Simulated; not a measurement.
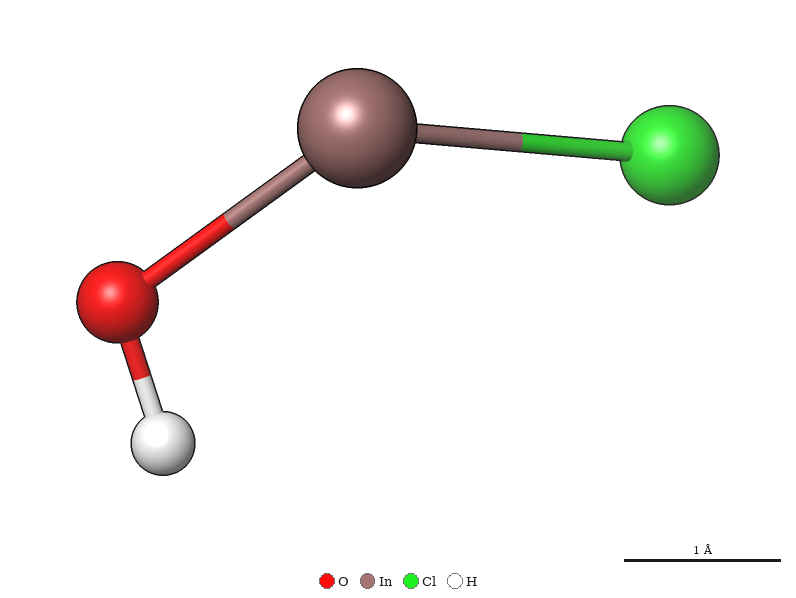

(Drawn from a calculation with the program.)

The structure as it stands in the input.

Input file:

```yaml
crystal:
  periodic: [false, false, false]
  atoms:
    - {symbol: O, position_ang: [-0.978985, 0.722722, -0.669195]}
    - {symbol: In, position_ang: [0.911993, 0.640349, -0.024666]}
    - {symbol: Cl, position_ang: [2.121291, -1.330871, -0.528898]}
    - {symbol: H, position_ang: [-1.440293, -0.090717, -0.435499]}
basis:
  gaussian: {orbitals: def2-TZVP}
magnetization: {spin_polarized: true, initial_magnetization: 1}
hamiltonian: {xc: pbe0, dispersion: d4}
relax: {f_tol: 0.005, max_steps: 200, constraints: [{sites: [3, 0, 1, 2]}]}
```

Result:

```
Error: invalid value for `relax.constraints`: every degree of freedom is frozen — there is nothing to relax (a `cell:` block would make this a fixed-fractional-coordinate cell relaxation)
```

The program refused the input.

The run behind this (4 atoms in its input) lasted 0.05 s of wall time on 4 threads (processor not recorded). The program was a development build.
